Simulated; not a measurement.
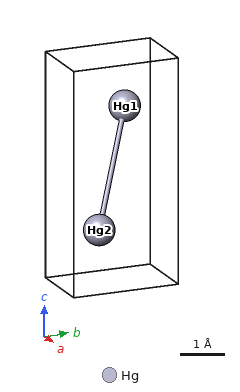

Crystalline Hg (built on the hcp type) (coarse preliminary run), before the relaxation. The picture is a ball-and-stick view of the cell of the calculation, seen slightly off an axis.

Method: DFT PBE, scalar-relativistic, plane waves, PAW.

Input
```yaml
crystal:
  lattice:
    - [3.1916150445, 0.0, 0.0]
    - [-1.5958075223, 2.7640197076, 0.0]
    - [0.0, 0.0, 5.2129712394]
  atoms:
    - { symbol: Hg, position: [0.3333333333, 0.6666666667, 0.75] }
    - { symbol: Hg, position: [0.6666666667, 0.3333333333, 0.25] }
basis:
  ecutwfc: 600
  ecutrho_ratio: 5
kpoints:
  mp_grid: { grid: [8, 8, 4] }
hamiltonian:
  xc: pbe
scf:
  occupations: { method: gaussian, width: 0.05 }
output:
  forces: true
  stress: true
  eigenvalues: true
relax:
  f_tol: 0.03
  max_steps: 60
  cell: { stress_tol: 0.3 }
```

What does the optimiser find from here?

After 7 accepted moves (8 points after the start) the energy has fallen by 111 meV per atom. All forces vanish by symmetry, so only the cell relaxes. The pressure goes from 7.05 to 0.05 GPa. The SCF was repeated once at an unchanged geometry on a basis and grid sized afresh for the cell, which shifted the energy by 0.4 meV per atom at most. No atom moves by more than 0.005 Å relative to the cell. Cell: a = b 3.192 → 3.579 Å (+12.1 %), c 5.213 → 5.687 Å (+9.1 %). Volume +37.2 %. Near-neighbour distances that change, for instance: Hg1–Hg1 3.192 → 3.579 Å, Hg1–Hg2 3.192 → 3.515 Å. The space group stays P6_3/mmc (No. 194). The run took of the order of 28 core-seconds on a shared host.

History of the run:

| step | E − E(0), meV/atom | pressure, GPa | volume, Å³/atom | note |
| --- | --- | --- | --- | --- |
| 0 | 0.00 | 7.05 | 22.994 |  |
| 1 | -83.87 | 2.06 | 26.275 |  |
| 2 | -98.92 | 0.85 | 27.937 |  |
| 3 | -104.68 | 0.73 | 29.206 |  |
| 4 | -108.35 | -0.29 | 33.043 |  |
| 5 | -109.77 | -0.07 | 31.917 |  |
| 6 | -110.14 | -0.04 | 31.809 |  |
| 7 | -110.81 | 0.03 | 31.542 |  |
| 8 | -111.21 | 0.05 | 31.542 | same geometry, new basis |

Final geometry:

```
Hg
1.0
     3.57896    0.00000    0.00000
    -1.78948    3.09947    0.00000
     0.00000    0.00000    5.68681
Hg
2
Direct
  0.33333 0.66667 0.75000
  0.66667 0.33333 0.25000
```

The end point in the same view:

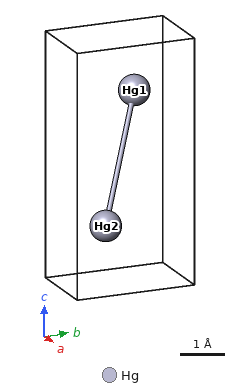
